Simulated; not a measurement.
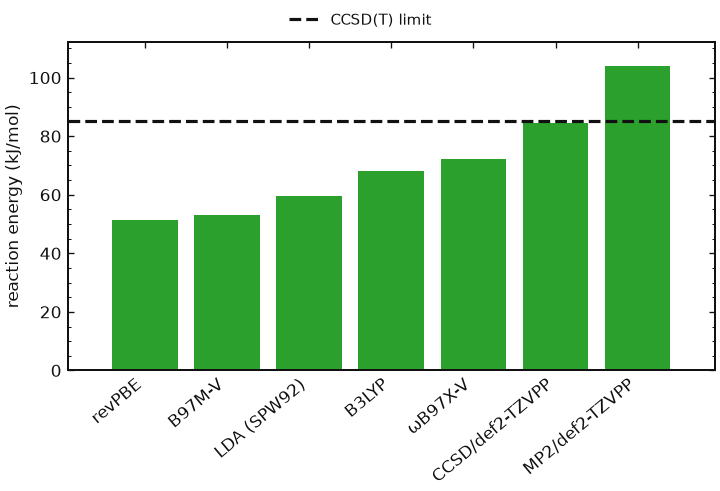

Electronic reaction energy of CH₅FOSi (C[SiH](O)F) + Cl ([Cl]) [doublet] → CH₄FOSi (C[SiH]([O])F) [doublet] + HCl (Cl) (SMILES in brackets) at several levels (functionals in def2-TZVPP unless a basis is named), isolated molecules at PBE0-D4 triple-zeta geometries, minima by their frequencies, no zero-point or thermal terms. The line is frozen-core CCSD(T) at the basis limit (MP2 extrapolated from triple and quadruple zeta, plus CCSD(T) less MP2 in a smaller set). No dispersion term is added to revPBE and B3LYP. The distance of CCSD/def2-TZVPP and MP2/def2-TZVPP to the limit includes basis error.

Q: What range do the values span, the line included?

A: From 51.5 kJ/mol (revPBE) to 103.9 kJ/mol (MP2/def2-TZVPP).

Q: Give the values.

A:
```
          level  kJ/mol  less CCSD(T) limit
         revPBE    51.5               −33.8
         B97M-V    53.1               −32.2
    LDA (SPW92)    59.7               −25.6
          B3LYP    68.0               −17.2
        ωB97X-V    72.3               −13.0
CCSD/def2-TZVPP    84.4                −0.9
 MP2/def2-TZVPP   103.9                18.7
  CCSD(T) limit    85.3                 0.0
```
